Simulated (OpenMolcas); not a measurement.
**C2Cl4 (tetrachloroethylene): CCSD(T)/6-31G**

Aim: the vertical electron affinity of C2Cl4 (tetrachloroethylene) at CCSD(T)/6-31G, from 2 runs. 

The calculation is run with OpenMolcas 26.06.

## Step 1: The molecule

The species is C2Cl4 (6 atoms), typed as a singlet with charge 0. As SMILES, `ClC(Cl)=C(Cl)Cl`. The coordinates come from a GFN2-xTB relaxation.

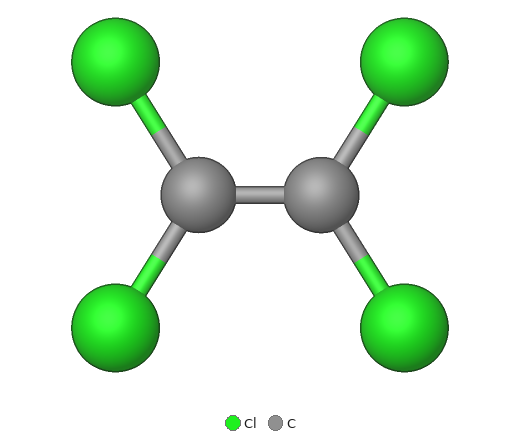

The structure, seen from a chosen angle (chlorine green, carbon grey).

## Step 2: The energy at CCSD(T)/6-31G

Contents of job.input:

```
* C2Cl4 CCSD(T)

&GATEWAY
 BasLib = $CurrDir
 Coord
 6
 angstrom
 Cl      -0.703330      -2.024400       0.026040
 C       -0.587040      -0.316420       0.055860
 Cl      -2.062670       0.533500       0.232310
 C        0.587350       0.315980      -0.055350
 Cl       2.062820      -0.533130      -0.232300
 Cl       0.702870       2.024460      -0.026560
 Basis = 6-31G
 Group = NoSym

&SEWARD

&SCF
 PrOrbitals = 1 1

&RASSCF
 FileOrb = $Project.ScfOrb
 Spin = 1
 Nactel = 0 0 0
 Inactive = 40
 Ras2 = 0
 OutOrbitals = Canonical
 OrbListing = Nothing

&MOTRA
 JobIph
 Frozen = 22

&CCSDT
 CCT
 Triples = 2
 Iterations = 50
 Extrapolation = 5 4
```

The basis set 6-31G is read from a file made from the Basis Set Exchange's data (not shown).

Run with:

```bash
export MOLCAS_MEM=1860
pymolcas job.input > job.log
```

Standard output:

```text
--- Start Module: gateway ---

                                              &GATEWAY

                       available to each process: 1.9 GB of memory, 1 thread

 Basis Set     1 Label: CL.6-31G
 Basis set is read from library:.
 basistype.tbl is not found

 Basis Set     2 Label: C.6-31G
 Basis set is read from library:.
 basistype.tbl is not found

 Basis Set     3 Label: CL.6-31G
 Basis set is read from library:.
 basistype.tbl is not found

 Basis Set     4 Label: C.6-31G
 Basis set is read from library:.
 basistype.tbl is not found

 Basis Set     5 Label: CL.6-31G
 Basis set is read from library:.
 basistype.tbl is not found

++    Symmetry information:
      ---------------------

                    Character Table for C1

                             E
                    a        1  x, y, xy, Rz, z, xz, Ry, yz, Rx, I
--

++    Basis set information:
      ----------------------

      Basis set label: CL.6-31G.........

      Electronic valence basis set:
      ------------------
      Associated Effective Charge  17.000000 au
      Associated Actual Charge     17.000000 au
      Nuclear Model: Point charge

      Shell  nPrim  nBasis  Cartesian Spherical Contaminant
         s      16       4        X
         p      10       3        X

      Basis set label: C.6-31G.........

[... 182 lines left out ...]
++ Convergence information
[... 22 lines left out ...]
 *                                             SCF/KS-DFT Program, Final results                                             *
[... 111 lines left out ...]
      Nuclear repulsion energy =  494.77173232
[... 81 lines left out ...]
      Natural orbitals and occupation numbers for root  1
[... 9 lines left out ...]
      RASSCF energy for state  1                  -1913.46054556
[... 13 lines left out ...]
      Von Neumann Entropy (Root   1) = -0.00000
[... 42 lines left out ...]
      Spin density orbitals for root   1 are written to the SPDORB.1 file
[... 93 lines left out ...]
      SCF energy:  -1913.46054556
[... 52 lines left out ...]
      Convergence after                    13  Iterations
[... 3 lines left out ...]
      Reference energy    :     -1913.4605455649469
[... 51 lines left out ...]
      Happy Landing!

  **********************************
   Triples Contribution Calculation
  **********************************

 NORB  48
 NOA   18
 NOB   18
 NVA   30
 NVB   30

 NUMBER OF IRREPS             :  1
 MULTIPLICITY                 :  1
 OVERALL SYMMETRY STATE       :  1
 METHOD                       : CCSD+T(CCSD)+<T3(1)WT1> = CCSD(T)
 TYPE OF DENOMINATOR          : DIAGONAL
 SPIN ADAPTATION             : NONE
 CCSD RESULTS LOAD FROM FILE : RSTART
 PREFERENCE MATRIX MULT.     : NORMAL
 DENOMINATOR SHIFT FOR OCC.  :  0.00000E+00
 DENOMINATOR SHIFT FOR VIRT. :  0.00000E+00
 LEVEL OF OUTPUT PRINTING    : MINIMAL
 INPUT/OUTPUT HANDLING       : Standard SQ
 MATRIX HANDLING             : ESSL
 IJ CYCLE SEGMENTED          : NO

  Work space requirements :              1498632
  Allocation of work space : Done
       CCSD     =     -1913.8459401638409
       T3 corr. =        -0.0126509552884
       CCSD + T3=     -1913.8585911191292
  T3 energy decomposition into spin parts
  Eaaa =  -3.0661376531744517E-004
  Eaab =  -6.0188638788664832E-003
  Eabb =  -6.0188638788664806E-003
  Ebbb =  -3.0661376531744490E-004

      Happy Landing!

--- Stop Module: ccsdt /rc=_RC_ALL_IS_WELL_ ---
--- Module ccsdt spent 10 seconds ---

.##################.
.# Happy landing! #.
.##################.

    Timing: Wall=15.59 User=13.92 System=1.55
```

Run time: 16 s. Hardware: 1 thread of Arm Neoverse V1, shared host; peak memory 0.41 GiB.

## Step 3: The doublet anion, same level

Contents of job.input:

```
&GATEWAY
 BASLIB=$CurrDir
 COORD
 6
 angstrom
 Cl      -0.703330      -2.024400       0.026040
 C       -0.587040      -0.316420       0.055860
 Cl      -2.062670       0.533500       0.232310
 C        0.587350       0.315980      -0.055350
 Cl       2.062820      -0.533130      -0.232300
 Cl       0.702870       2.024460      -0.026560
 BASIS=6-31G
 GROUP=NoSym

&SEWARD

&SCF
 UHF
 CHARGE=-1
 SPIN=2
 PRORBITALS=1 1

&RASSCF
 FILEORB=$Project.UnaOrb
 SPIN=2
 NACTEL=1 0 0
 INACTIVE=40
 RAS2=1
 OUTORBITALS=Canonical
 ORBLISTING=Nothing

&MOTRA
 JOBIPH
 FROZEN=22

&CCSDT
 CCT
 TRIPLES=3
 ITERATIONS=50
 EXTRAPOLATION=5 4
```

The basis set 6-31G is read from a file made from the Basis Set Exchange's data (not shown).

Run with:

```bash
export MOLCAS_MEM=1860
pymolcas job.input > job.log
```

Standard output, shortened:

```text
--- Start Module: gateway ---
[...]
      Dipole Moment (debye):
[... 106 lines left out ...]
                                         RASSCF iterations: Energy and convergence statistics
[... 21 lines left out ...]
      printout of CI-coefficients larger than  0.05 for root  1
[... 4 lines left out ...]
      Natural orbitals and occupation numbers for root  1
[... 10 lines left out ...]
      RASSCF energy for state  1                  -1913.41070301
[... 13 lines left out ...]
      Von Neumann Entropy (Root   1) =  0.50000
[... 59 lines left out ...]
      Spin density orbitals for root   1 are written to the SPDORB.1 file
[...]
      Convergence after                    17  Iterations
[...]
 METHOD                       : CCSD+T(CCSD)+<T3(1)WT1>+<T3(1)UT2> = CCSD(T)
[...]
       CCSD     =     -1913.7721609703881
[...]
--- Stop Module: ccsdt /rc=_RC_ALL_IS_WELL_ ---
[...]
```

It took 20 s on 1 thread of Arm Neoverse V1, shared host; peak memory 0.41 GiB.

## Step 4: Summary of results

Level: CCSD(T)/6-31G, 22 core orbitals frozen.

| quantity | value |
| --- | --- |
| singlet C2Cl4: total energy | -1913.85859 Eh |
| singlet C2Cl4: dipole moment (mean-field density) | 0.00 D |
| singlet C2Cl4: HOMO energy (Hartree–Fock orbitals) | -10.30 eV |
| singlet C2Cl4: LUMO energy (Hartree–Fock orbitals) | 2.78 eV |
| singlet C2Cl4: HOMO–LUMO gap (Hartree–Fock orbitals) | 13.08 eV |
| singlet C2Cl4: correlation energy (22 core orbitals frozen) | -398.0 mEh |
| singlet C2Cl4: (T) correction | -12.65 mEh |
| doublet anion: total energy | -1913.78193 Eh |
| doublet anion: (T) correction | -9.77 mEh |
| vertical electron affinity (to the doublet anion) | -2.086 eV |

In words: The anion lies 2.09 eV (201 kJ/mol) above the neutral: the electron isn't bound at this level, and such a value depends on the basis. Without diffuse functions anions come out too high. The triples (singlet C2Cl4) make up 3.2 % of the correlation energy.
